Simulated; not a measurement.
# Ytterbium, bcc under RPBE: ground state and equation of state

Aim: take ytterbium in the bcc structure, relax it, solve it on a dense k-mesh, then scale the cell to 7 volumes from 88 to 112 % of the relaxed one and try a fit of the equation of state. Spin polarisation is left out. The k-meshes are 10×10×10 for the relaxation; 17×17×17 for the dense run; 12×12×12 for the volumes.

Method: DFT RPBE, plane waves (420 eV) with PAW, scalar-relativistic; PBE-made PAW files.

**1. The system as given**

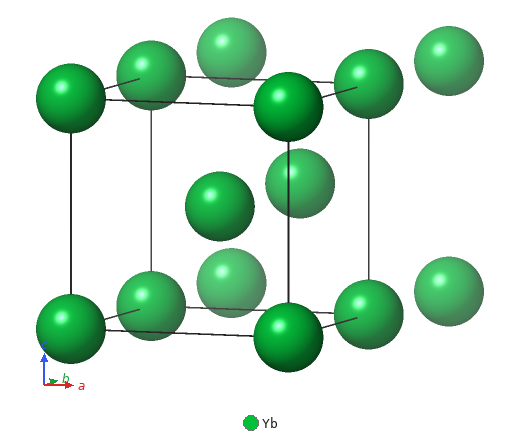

Start, viewed slightly off an axis; ytterbium green. 1×2×1 conventional cells are drawn; the run uses a primitive one. Any atoms on the faces are drawn again on the opposite ones.

Structure file:

```
CELL_PARAMETERS angstrom
-2.17720 2.17720 2.17720
2.17720 -2.17720 2.17720
2.17720 2.17720 -2.17720
ATOMIC_POSITIONS crystal
Yb 0.00000 0.00000 0.00000
```

**2. Geometry optimisation**

input.yaml reads:

```yaml
crystal:
  lattice:
    - [-2.1771999128, 2.1771999128, 2.1771999128]
    - [2.1771999128, -2.1771999128, 2.1771999128]
    - [2.1771999128, 2.1771999128, -2.1771999128]
  atoms:
    - { symbol: Yb, position: [0.0, 0.0, 0.0] }
hamiltonian:
  xc: rpbe
  pseudopotentials:
    kind: paw
    paw:
      Yb: "pseudopotentials/Yb.paw"
basis:
  ecutwfc: 420
  fft_grid_basis: typed
kpoints:
  mp_grid: { grid: [10, 10, 10], shift: [0, 0, 0] }
magnetization:
  spin_polarized: false
scf:
  occupations: { method: fermi_dirac, width: 0.1 }
relax:
  max_steps: 60
  f_tol: 0.01
  cell: {}
```

Log:

```text
Warning: RAYON_NUM_THREADS=2 ignored (pool sized by the plan → 2); use --threads N
Engine: dft, x86_64-unknown-linux-gnu
Pseudopotentials: kind: paw
Pseudopotential: Yb, paw, valence charge 24, recommended cutoff 420 eV (normal), <dir>
Functional definition: RPBE
  parameter kappa = 0.804
  parameter beta = 0.06672455060314922
  exchange = rpbe_x(kappa = kappa, mu = beta*pi^2/3)
  correlation = pbe_c(beta = beta)
Crystal: 1 atoms, lattice volume = 41.281 Å³
Basis set: ecut = 420 eV, 791 PW (Γ), exchange–correlation on 54×54×54 points (8 copies of the dense FFT grid, shifted against one another)
Bands: 16, of which v1, the nominal top of the filled ones, is band 12 counted from 1 (11 counted from 0)
Symmetry: 48 space group operations
Space group: Im-3m (ITA 229), of the structure as read, at distance tolerance 3.5e-5 Å
k-points: 47 of 1000
Non-local potential: Yb, projectors of the file, l = 0: 3, l = 1: 2, l = 2: 2, l = 3: 3
PAW form: soft (Blöchl's): semilocal exchange-correlation on the pseudo side does not see the compensation charge
PAW frozen core: Yb, regenerated for the run's functional, and the local potential with it (the file was generated under x = pbe(κ = 0.804, μ = 0.2195149727645171), c = pbe(β = 0.06672455060314922))
PAW one-centre angular grid: Yb, 590 points (default); XC on 64 Gauss nodes
Initial density: superposition of atomic densities (neutral atoms: chi_scale 0, normalization atom), corrected by the library's trained network
Initial wavefunctions: pseudopotential atomic-orbital guess
Functional: x = rpbe, c = pbe(β = 0.06672455060314922)
SCF iter   1: F=—  HF=-13807.230953 eV  |F-HF|=—  |Δ(HF+E_count)|=         —  Δρ=7.75e-3  dr2=2.24e-2  ethr=1.77e-3  ⟨swp⟩=5.6  Hψ=3536  notcnv=0
preconditioner: auto → Kerker (q_TF=auto, 2.492 Å⁻¹)  [metal: Δε(μ)=0.140 eV  Ē_g=9.820 eV  σ=0.100 eV  W_gap=0.33  n_scr=12 (ndim 8)  ℏωp=27.1 eV  f_vac=0.000  D(μ)=1.61/eV (n_scr^D=12)]
SCF iter   2: F=—  HF=-13807.217254 eV  |F-HF|=—  |Δ(HF+E_count)|=   1.37e-2  Δρ=3.66e-3  dr2=5.16e-3  ethr=9.34e-5  ⟨swp⟩=2.0  Hψ=1615  notcnv=0
SCF iter   3: F=—  HF=-13807.214865 eV  |F-HF|=—  |Δ(HF+E_count)|=   2.39e-3  Δρ=1.92e-3  dr2=1.53e-3  ethr=2.15e-5  ⟨swp⟩=1.1  Hψ=761  notcnv=0
SCF iter   4: F=—  HF=-13807.214475 eV  |F-HF|=—  |Δ(HF+E_count)|=   3.90e-4  Δρ=3.82e-4  dr2=4.31e-5  ethr=6.36e-6  ⟨swp⟩=2.9  Hψ=1335  notcnv=0
SCF iter   5: F=—  HF=-13807.214508 eV  |F-HF|=—  |Δ(HF+E_count)|=   3.31e-5  Δρ=1.44e-4  dr2=9.52e-6  ethr=1.80e-7  ⟨swp⟩=2.0  Hψ=1070  notcnv=0
SCF iter   6: F=—  HF=-13807.214514 eV  |F-HF|=—  |Δ(HF+E_count)|=   5.44e-6  Δρ=5.76e-5  dr2=2.03e-6  ethr=3.97e-8  ⟨swp⟩=2.0  Hψ=1163  notcnv=0
SCF iter   7: F=—  HF=-13807.214514 eV  |F-HF|=—  |Δ(HF+E_count)|=   4.77e-8  Δρ=2.00e-5  dr2=1.32e-7  ethr=8.47e-9  ⟨swp⟩=2.5  Hψ=1325  notcnv=0
SCF iter   8: F=-13807.214514 eV  HF=-13807.214514 eV  |F-HF|=3.66e-9  |Δ(HF+E_count)|=   4.38e-8  Δρ=4.99e-6  dr2=8.41e-9  ethr=4.17e-10  ⟨swp⟩=5.0  Hψ=3084  notcnv=0
SCF 1 converged in 8 iterations: F = -13807.214514 eV  dr2 = 8.41e-9
relax step   1: F+E_penalty+E_count = -13807.21451369 eV  Δ(F+E_penalty+E_count) = +0.000e0 eV  max|allowed force component| = 0.000e0 eV/Å  Δτ_max = 0.0000 Å  P = -1.247 GPa  Ω = 41.281 Å³  (8 SCF iters, dr2 threshold 1.00e-7 eV, accepted)
Crystal: 1 atoms, lattice volume = 40.017 Å³
Basis set: ecut = 420 eV, 767 PW (Γ), exchange–correlation on 54×54×54 points (8 copies of the dense FFT grid, shifted against one another)
Initial density: handed on by an earlier stage of this run
Initial wavefunctions: those handed on with the density
iter 1 solved again at ethr=4.35e-5 eV; its pass at ethr=3.10e-3 eV (dr2=1.05e-2 eV) is discarded
SCF iter   1: F=—  HF=-13807.224097 eV  |F-HF|=—  |Δ(HF+E_count)|=         —  Δρ=5.87e-3  dr2=1.07e-2  ethr=4.35e-5  ⟨swp⟩=1.8  Hψ=4835  notcnv=0
preconditioner: auto → Kerker (q_TF=auto, 2.505 Å⁻¹)  [metal: Δε(μ)=0.137 eV  Ē_g=9.801 eV  σ=0.100 eV  W_gap=0.30  n_scr=12 (ndim 8)  ℏωp=27.5 eV  f_vac=0.000  D(μ)=2.14/eV (n_scr^D=18)]
SCF iter   2: F=—  HF=-13807.223391 eV  |F-HF|=—  |Δ(HF+E_count)|=   7.06e-4  Δρ=2.76e-3  dr2=2.35e-3  ethr=4.35e-5  ⟨swp⟩=1.1  Hψ=772  notcnv=0
SCF iter   3: F=—  HF=-13807.223279 eV  |F-HF|=—  |Δ(HF+E_count)|=   1.13e-4  Δρ=3.73e-4  dr2=5.69e-5  ethr=9.81e-6  ⟨swp⟩=1.4  Hψ=856  notcnv=0
SCF iter   4: F=—  HF=-13807.223269 eV  |F-HF|=—  |Δ(HF+E_count)|=   1.00e-5  Δρ=5.54e-5  dr2=1.56e-6  ethr=2.37e-7  ⟨swp⟩=2.0  Hψ=1279  notcnv=0
SCF iter   5: F=—  HF=-13807.223271 eV  |F-HF|=—  |Δ(HF+E_count)|=   2.29e-6  Δρ=1.86e-5  dr2=1.73e-7  ethr=6.49e-9  ⟨swp⟩=2.5  Hψ=1230  notcnv=0
SCF iter   6: F=-13807.223271 eV  HF=-13807.223271 eV  |F-HF|=1.35e-8  |Δ(HF+E_count)|=   3.36e-8  Δρ=8.19e-6  dr2=3.32e-8  ethr=4.17e-10  ⟨swp⟩=5.3  Hψ=3183  notcnv=0
SCF 2 converged in 6 iterations: F = -13807.223271 eV  dr2 = 3.32e-8
relax step   2: F+E_penalty+E_count = -13807.22327113 eV  Δ(F+E_penalty+E_count) = -8.757e-3 eV  max|allowed force component| = 0.000e0 eV/Å  Δτ_max = 0.0000 Å  P = -0.873 GPa  Ω = 40.017 Å³  energy of the carried Pulay correction = +3.468e-4 eV  (6 SCF iters, dr2 threshold 1.00e-7 eV, accepted)
Crystal: 1 atoms, lattice volume = 37.349 Å³
Basis set: ecut = 420 eV, 683 PW (Γ), exchange–correlation on 54×54×54 points (8 copies of the dense FFT grid, shifted against one another)
iter 1 solved again at ethr=2.87e-4 eV; its pass at ethr=3.10e-3 eV (dr2=6.89e-2 eV) is discarded
SCF iter   1: F=—  HF=-13807.235986 eV  |F-HF|=—  |Δ(HF+E_count)|=         —  Δρ=1.54e-2  dr2=6.94e-2  ethr=2.87e-4  ⟨swp⟩=1.7  Hψ=4938  notcnv=0
preconditioner: auto → Kerker (q_TF=auto, 2.534 Å⁻¹)  [metal: Δε(μ)=0.028 eV  Ē_g=9.870 eV  σ=0.100 eV  W_gap=0.07  n_scr=12 (ndim 8)  ℏωp=28.5 eV  f_vac=0.000  D(μ)=2.34/eV (n_scr^D=18)]
SCF iter   2: F=—  HF=-13807.231588 eV  |F-HF|=—  |Δ(HF+E_count)|=   4.40e-3  Δρ=7.31e-3  dr2=1.57e-2  ethr=2.87e-4  ⟨swp⟩=1.0  Hψ=760  notcnv=0
SCF iter   3: F=—  HF=-13807.230779 eV  |F-HF|=—  |Δ(HF+E_count)|=   8.08e-4  Δρ=3.25e-3  dr2=3.39e-3  ethr=6.53e-5  ⟨swp⟩=1.1  Hψ=763  notcnv=0
SCF iter   4: F=—  HF=-13807.230508 eV  |F-HF|=—  |Δ(HF+E_count)|=   2.71e-4  Δρ=2.56e-4  dr2=3.92e-5  ethr=1.41e-5  ⟨swp⟩=1.4  Hψ=807  notcnv=0
SCF iter   5: F=—  HF=-13807.230520 eV  |F-HF|=—  |Δ(HF+E_count)|=   1.20e-5  Δρ=1.51e-4  dr2=5.29e-6  ethr=1.63e-7  ⟨swp⟩=2.1  Hψ=1356  notcnv=0
SCF iter   6: F=—  HF=-13807.230517 eV  |F-HF|=—  |Δ(HF+E_count)|=   3.53e-6  Δρ=1.81e-5  dr2=2.11e-7  ethr=2.20e-8  ⟨swp⟩=2.0  Hψ=1119  notcnv=0
SCF iter   7: F=—  HF=-13807.230516 eV  |F-HF|=—  |Δ(HF+E_count)|=   3.34e-7  Δρ=1.80e-5  dr2=1.05e-7  ethr=4.17e-10  ⟨swp⟩=5.6  Hψ=3431  notcnv=0
SCF iter   8: F=-13807.230516 eV  HF=-13807.230516 eV  |F-HF|=7.09e-11  |Δ(HF+E_count)|=   6.05e-9  Δρ=8.69e-7  dr2=2.70e-10  ethr=4.17e-10  ⟨swp⟩=4.0  Hψ=2601  notcnv=0
SCF 3 converged in 8 iterations: F = -13807.230516 eV  dr2 = 2.70e-10
relax step   3: F+E_penalty+E_count = -13807.23051649 eV  Δ(F+E_penalty+E_count) = -7.245e-3 eV  max|allowed force component| = 0.000e0 eV/Å  Δτ_max = 0.0000 Å  P = +0.161 GPa  Ω = 37.349 Å³  energy of the carried Pulay correction = +1.142e-3 eV  (8 SCF iters, dr2 threshold 1.00e-7 eV, accepted)
Crystal: 1 atoms, lattice volume = 37.740 Å³
iter 1 solved again at ethr=6.61e-6 eV; its pass at ethr=3.10e-3 eV (dr2=1.59e-3 eV) is discarded
SCF iter   1: F=—  HF=-13807.230703 eV  |F-HF|=—  |Δ(HF+E_count)|=         —  Δρ=2.33e-3  dr2=1.62e-3  ethr=6.61e-6  ⟨swp⟩=2.0  Hψ=4184  notcnv=0
preconditioner: auto → Kerker (q_TF=auto, 2.530 Å⁻¹)  [metal: Δε(μ)=0.057 eV  Ē_g=9.936 eV  σ=0.100 eV  W_gap=0.14  n_scr=12 (ndim 8)  ℏωp=28.4 eV  f_vac=0.000  D(μ)=1.66/eV (n_scr^D=12)]
SCF iter   2: F=—  HF=-13807.230587 eV  |F-HF|=—  |Δ(HF+E_count)|=   1.16e-4  Δρ=1.07e-3  dr2=3.44e-4  ethr=6.61e-6  ⟨swp⟩=1.0  Hψ=752  notcnv=0
SCF iter   3: F=—  HF=-13807.230569 eV  |F-HF|=—  |Δ(HF+E_count)|=   1.80e-5  Δρ=7.49e-5  dr2=2.92e-6  ethr=1.43e-6  ⟨swp⟩=1.3  Hψ=864  notcnv=0
SCF iter   4: F=—  HF=-13807.230570 eV  |F-HF|=—  |Δ(HF+E_count)|=   4.91e-7  Δρ=3.18e-5  dr2=6.72e-7  ethr=1.22e-8  ⟨swp⟩=2.1  Hψ=1378  notcnv=0
SCF iter   5: F=—  HF=-13807.230570 eV  |F-HF|=—  |Δ(HF+E_count)|=   1.70e-7  Δρ=1.88e-5  dr2=6.65e-8  ethr=2.80e-9  ⟨swp⟩=2.2  Hψ=1218  notcnv=0
SCF iter   6: F=-13807.230570 eV  HF=-13807.230570 eV  |F-HF|=1.74e-9  |Δ(HF+E_count)|=   2.35e-8  Δρ=4.39e-6  dr2=6.09e-9  ethr=2.69e-10  ⟨swp⟩=4.8  Hψ=2831  notcnv=0
SCF 4 converged in 6 iterations: F = -13807.230570 eV  dr2 = 6.09e-9
relax step   4: F+E_penalty+E_count = -13807.23056985 eV  Δ(F+E_penalty+E_count) = -5.336e-5 eV  max|allowed force component| = 0.000e0 eV/Å  Δτ_max = 0.0000 Å  P = -0.015 GPa  Ω = 37.740 Å³  energy of the carried Pulay correction = +1.020e-3 eV  (6 SCF iters, dr2 threshold 6.46e-8 eV, accepted)
Basis set: ecut = 420 eV, 683 PW (Γ), exchange–correlation on 50×50×50 points (8 copies of the dense FFT grid, shifted against one another)
Initial wavefunctions: pseudopotential atomic-orbital guess (no wavefunctions were taken with the density)
iter 1 solved again at ethr=1.05e-8 eV; its pass at ethr=3.10e-3 eV (dr2=2.53e-6 eV) is discarded
SCF iter   1: F=—  HF=-13807.229813 eV  |F-HF|=—  |Δ(HF+E_count)|=         —  Δρ=8.30e-5  dr2=6.32e-7  ethr=1.05e-8  ⟨swp⟩=5.6  Hψ=7232  notcnv=0
preconditioner: auto → Kerker (q_TF=auto, 2.530 Å⁻¹)  [metal: Δε(μ)=0.056 eV  Ē_g=9.924 eV  σ=0.100 eV  W_gap=0.14  n_scr=12 (ndim 8)  ℏωp=28.4 eV  f_vac=0.000  D(μ)=1.75/eV (n_scr^D=12)]
SCF iter   2: F=—  HF=-13807.229814 eV  |F-HF|=—  |Δ(HF+E_count)|=   9.64e-7  Δρ=6.38e-5  dr2=9.38e-7  ethr=2.63e-9  ⟨swp⟩=2.3  Hψ=1075  notcnv=0
SCF iter   3: F=—  HF=-13807.229814 eV  |F-HF|=—  |Δ(HF+E_count)|=   5.25e-7  Δρ=1.80e-5  dr2=1.70e-7  ethr=2.63e-9  ⟨swp⟩=2.0  Hψ=1325  notcnv=0
SCF iter   4: F=—  HF=-13807.229814 eV  |F-HF|=—  |Δ(HF+E_count)|=   9.42e-8  Δρ=4.61e-6  dr2=9.50e-9  ethr=7.09e-10  ⟨swp⟩=2.0  Hψ=799  notcnv=0
SCF iter   5: F=—  HF=-13807.229814 eV  |F-HF|=—  |Δ(HF+E_count)|=   2.95e-9  Δρ=4.45e-7  dr2=6.35e-11  ethr=3.96e-11  ⟨swp⟩=2.5  Hψ=1275  notcnv=0
SCF iter   6: F=—  HF=-13807.229814 eV  |F-HF|=—  |Δ(HF+E_count)|=  1.82e-12  Δρ=2.28e-7  dr2=2.00e-11  ethr=1.00e-12  ⟨swp⟩=7.0  Hψ=4288  notcnv=0
SCF iter   7: F=-13807.229814 eV  HF=-13807.229814 eV  |F-HF|=5.46e-12  |Δ(HF+E_count)|=  2.00e-11  Δρ=9.76e-8  dr2=3.72e-12  ethr=1.00e-12  ⟨swp⟩=6.3  Hψ=3735  notcnv=0
SCF 5 converged in 7 iterations: F = -13807.229814 eV  dr2 = 3.72e-12
relax step   5: F+E_penalty+E_count = -13807.22981368 eV  Δ(F+E_penalty+E_count) = +7.562e-4 eV  max|allowed force component| = 0.000e0 eV/Å  Δτ_max = 0.0000 Å  P = -0.041 GPa  Ω = 37.740 Å³  stress off target by 4.06e-2 GPa  SCF on the basis re-selected at this cell (its energy is not comparable with the rows above)  (7 SCF iters)
basis re-selected at this cell: Δ(F+E_penalty+E_count) = +7.562e-4 eV, ΔP = -0.025 GPa vs the last step (what re-selecting the basis moved, of the pressure what is left beyond the Pulay correction that the steps carried, after the strain that the cell walked since its last selection, with what the two solves' SCF thresholds leave and, on support functions, any second-order correction that the steps lacked; it is no measure of the basis error at this ecutwfc). The dense FFT grid was sized anew with the basis: this SCF ran on 25×25×25 points, the steps before it on 27×27×27, so part of this shift can come from that change (see relax.cell in the input reference). This SCF's stress stands 4.06e-2 GPa from its target on what of the cell is left free (relax.cell.stress_tol is 5.00e-2 GPa) and its largest allowed force component is 0.00e0 eV/Å (relax.f_tol is 1.00e-2 eV/Å): within both
SCF converged after 7 iterations
Free energy (F): -13807.229814 eV
Harris-Foulkes:  -13807.229814 eV  (|F-HF|=5.46e-12)
Internal energy: -13807.147834 eV  (E = F + TS)
E sigma→0 (E₀):  -13807.188824 eV
Entropy (-TS):   -0.081980 eV (-81.980 meV/atom)
Fermi energy:    10.203230 eV
--- Per-component energies (eV) ---
  E_band       = -14.497328
  E_kinetic    = 352.909612
  E_local      = -6386.869242  (includes V_loc(G=0)·N_el)
  E_nonlocal   = 550.020486
  E_hartree    = 2777.520568
  E_xc         = -163.001675
  E_vxc        = -202.318890  (∫ρ·V_xc dr)
  E_paw        = -7366.427782  (= ΣΔE_a)
  E_vpaw       = 116.719365  (= ΣTr[D̂ρ^β])
  E_aug_tail   = 0.000003  (compensation charges beyond the density's cutoff)
  E_ewald      = -3571.153764
  E_core_change = -0.146039  (= ΣΔE_core)
  E_smearing   = -0.081980  (= −TS)
  E_closure    = 0.000000  (closes the sum)
  Σ components = -13807.229814   (vs F -13807.229814, Δ=0.00e0)
--- Forces (eV/Å), atoms counted from 1 ---
  atom   1  Yb     0.00000000     0.00000000     0.00000000
  max |Σ_I F_I| component: 1.73e-31 eV/Å
--- Stress (GPa, compression-positive) ---
       -0.040648       0.000000       0.000000
       -0.000000      -0.040648      -0.000000
        0.000000       0.000000      -0.040648
  P = ⅓ Tr σ = -0.0406 GPa (-0.406 kbar)
--- Relaxed structure (4 steps of the walk, 4 accepted, 1 SCFs on fresh bases) ---
  F+E_penalty+E_count = -13807.22981368 eV   max|allowed force component| = 0.000e0 eV/Å   (the final SCF, on the basis selected at the relaxed cell)
  cell:  # Å, volume = 37.7404 Å³
    - [-2.113078627155203, 2.113078627155203, 2.113078627155203]
    - [2.113078627155203, -2.113078627155203, 2.113078627155203]
    - [2.113078627155203, 2.113078627155203, -2.113078627155203]
  atoms:
    - { symbol: Yb, position: [0.0, 0.0, 0.0] }
```

Run time: 2.5 s. Hardware: 2 threads of Intel Xeon 6975P-C (Granite Rapids), shared host; peak memory 0.39 GiB.

The steps of the relaxation:

| step | energy change (meV/atom) | largest force (eV/Å) | pressure (GPa) | volume (Å³/atom) |
| --- | --- | --- | --- | --- |
| 1 | 0.00 | 0.0000 | -1.25 | 41.281 |
| 2 | -8.76 | 0.0000 | -0.87 | 40.017 |
| 3 | -16.00 | 0.0000 | 0.16 | 37.349 |
| 4 | -16.06 | 0.0000 | -0.02 | 37.740 |
| 5 | -15.30 | 0.0000 | -0.04 | 37.740 |

Steps that repeat a cell are solved on a basis chosen anew, so their changes of energy are no gain of the relaxation.

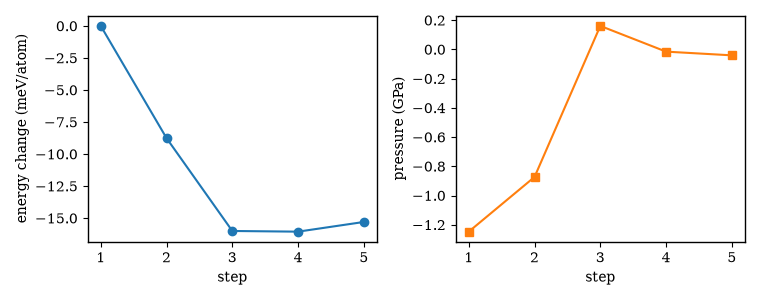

Energy and pressure over the accepted steps.

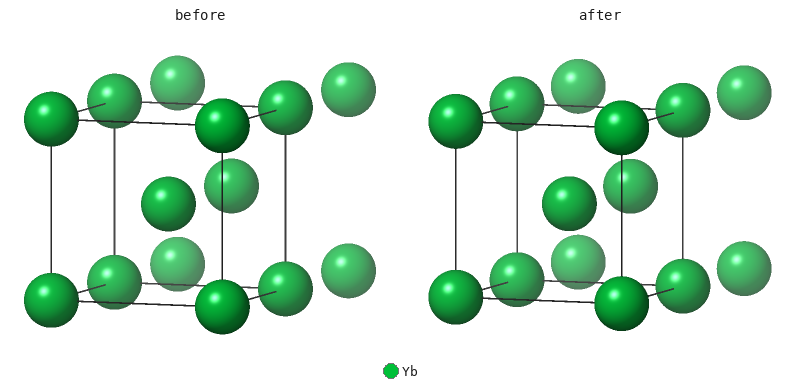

Start and end of the relaxation side by side. The cells drawn are those of the first picture.

The cell of the run, before and after:

|  | before | after | change |
| --- | --- | --- | --- |
| a (Å) | 3.771 | 3.660 | -2.9 % |
| b (Å) | 3.771 | 3.660 | -2.9 % |
| c (Å) | 3.771 | 3.660 | -2.9 % |
| volume (Å³/atom) | 41.281 | 37.740 | -8.6 % |
| shortest distance (Å) | 3.771 | 3.660 | -2.9 % |
| space group (spins left aside) | Im-3m | Im-3m | same |

**3. Single point on a dense mesh**

input.yaml reads:

```yaml
crystal:
  lattice:
    - [-2.1130786272, 2.1130786272, 2.1130786272]
    - [2.1130786272, -2.1130786272, 2.1130786272]
    - [2.1130786272, 2.1130786272, -2.1130786272]
  atoms:
    - { symbol: Yb, position: [0.0, 0.0, 0.0] }
hamiltonian:
  xc: rpbe
  pseudopotentials:
    kind: paw
    paw:
      Yb: "pseudopotentials/Yb.paw"
basis:
  ecutwfc: 420
  fft_grid_basis: typed
kpoints:
  mp_grid: { grid: [17, 17, 17], shift: [0, 0, 0] }
magnetization:
  spin_polarized: false
scf:
  occupations: { method: fermi_dirac, width: 0.1 }
output:
  write_density: true
  write_potential: true
  elf: true
  volumetric_format: npy
```

Log, shortened:

```text
Warning: RAYON_NUM_THREADS=2 ignored (pool sized by the plan → 2); use --threads N
[...]
[... 3 set-up lines as earlier in the session ...]
[...]
Crystal: 1 atoms, lattice volume = 37.740 Å³
Basis set: ecut = 420 eV, 683 PW (Γ)
Bands: 16, of which v1, the nominal top of the filled ones, is band 12 counted from 1 (11 counted from 0)
[... 1 set-up line as earlier in the session ...]
Space group: Im-3m (ITA 229), of the structure as read, at distance tolerance 3.4e-5 Å
k-points: 165 of 4913
[...]
SCF iter   1: F=—  HF=-13807.243405 eV  |F-HF|=—  |Δ(HF+E_count)|=         —  Δρ=1.09e-2  dr2=3.94e-2  ethr=1.77e-3  ⟨swp⟩=5.2  Hψ=12769  notcnv=0
[...]
SCF iter   8: F=-13807.229477 eV  HF=-13807.229477 eV  |F-HF|=5.64e-11  |Δ(HF+E_count)|=   1.86e-9  Δρ=1.83e-6  dr2=5.41e-10  ethr=1.21e-10  ⟨swp⟩=3.3  Hψ=7654  notcnv=0
[...]
SCF converged after 8 iterations
Free energy (F): -13807.229477 eV
[...]
E sigma→0 (E₀):  -13807.188357 eV
Entropy (-TS):   -0.082240 eV (-82.240 meV/atom)
Fermi energy:    10.197809 eV
[...]
--- Band table (eV; the first three rows and the last of 165) ---
  k-point 0: bands = ["-41.5950", "-13.8187", "-13.8187", "-13.8187", "5.1446", "9.6164", "9.6164", "9.6164", "9.7275", "9.7275", "9.7275", "9.7519", "13.0989", "13.0989", "13.0989", "14.8903"]
[...]
```

It took 1.7 s on 2 threads of Intel Xeon 6975P-C (Granite Rapids), shared host; peak memory 0.42 GiB.

Axes a, b and c in the maps are those of this run's conventional cell (a, b, c = 4.226, 4.226, 4.226 Å).

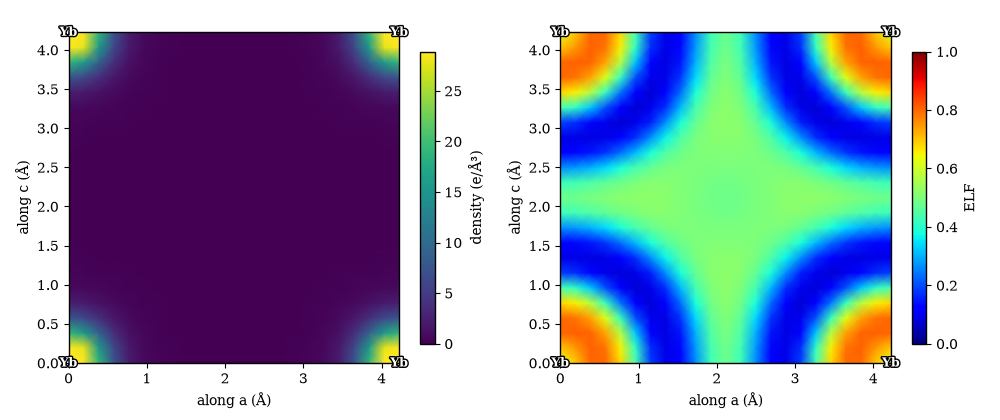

Density (left) and ELF (right) in a lattice plane of the grid's cell (edges 4.23 and 4.23 Å, at 0.000 of the third edge), which holds Yb. Only atoms in the plane are labelled; the density scale stops at 28.90 e/Å³. Both are smooth fields of the valence electrons: close to the nuclei they are not physical.

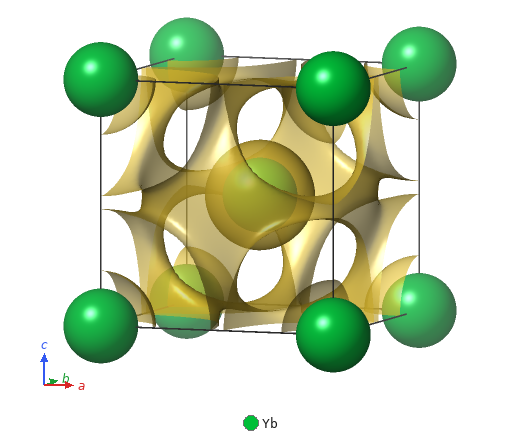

Surface of ELF = 0.46, drawn in one cell.

The highest ELF values outside the cores: 0.52 between the atoms, 2.3 Å from Yb.

(Part 1 of 2 ends here.)
